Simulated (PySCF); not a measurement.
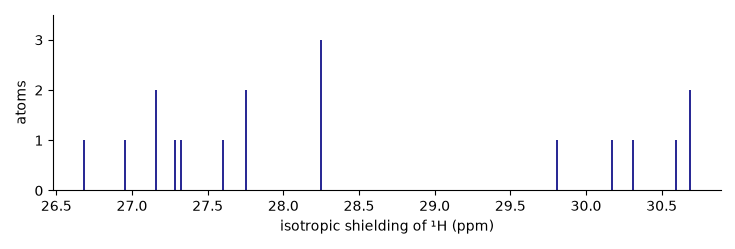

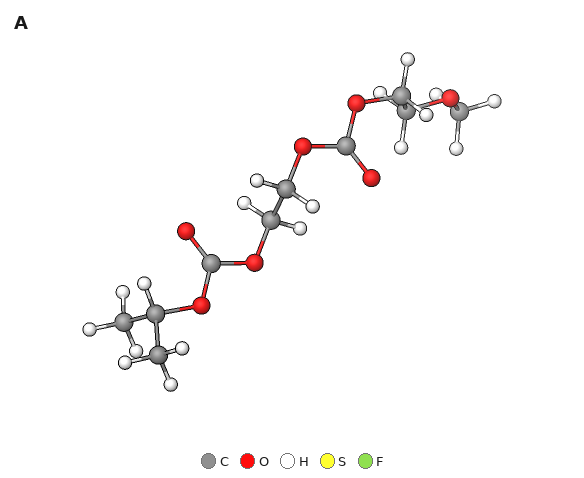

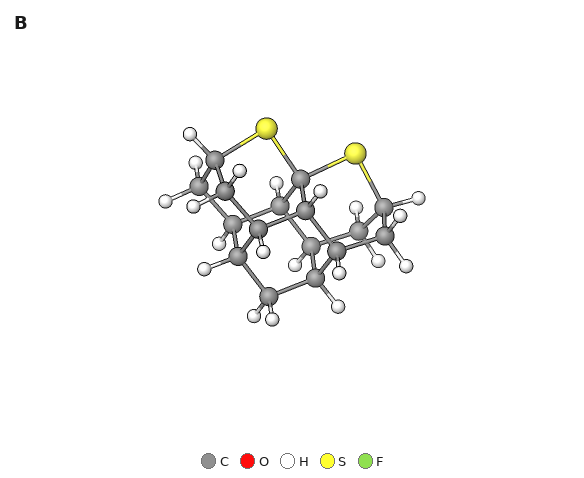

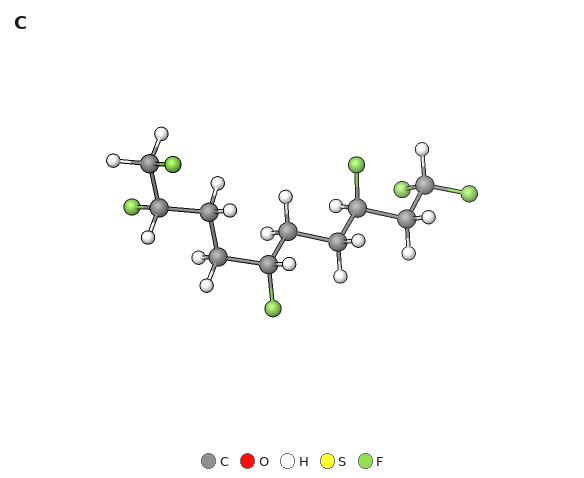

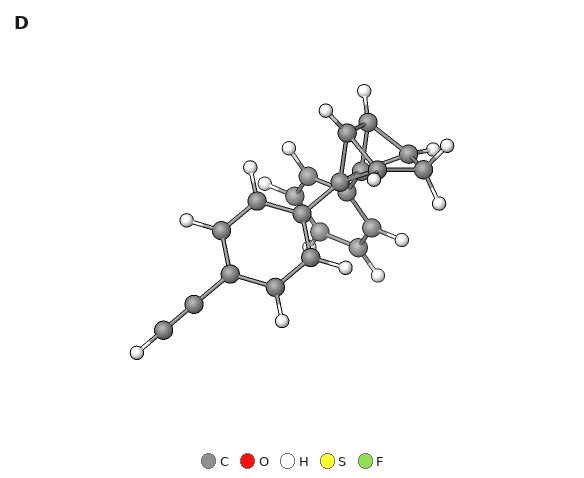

The sticks are computed shieldings of one of the molecules, for one fixed geometry (GFN2-xTB) with near-equal lines merged to their mean. Low shielding means a high chemical shift. Method: GIAO OPBE/pcSseg-1 NMR shielding, non-relativistic, gas phase (PySCF 2.14.0).

Question: Which molecule gives this pattern?

Answer: A, `COCCOC(=O)OCCOC(=O)OC(C)C`. Its 18 H atoms give lines at 26.68, 26.95, 27.16 (2 atoms), 27.28, 27.33, 27.60, 27.75 (2 atoms), 28.25 (3 atoms), 29.81, 30.17, 30.31, 30.59, 30.69 (2 atoms) ppm.

Cost: 4 timed runs behind this (OPBE/pcSseg-1 NMR shielding; inputs of 32 to 38 atoms) needed 39 to 97 s of wall time each, on one thread of Arm Neoverse N1 or Intel Xeon 6975P-C. The hosts were shared with other jobs, which can slow a run.
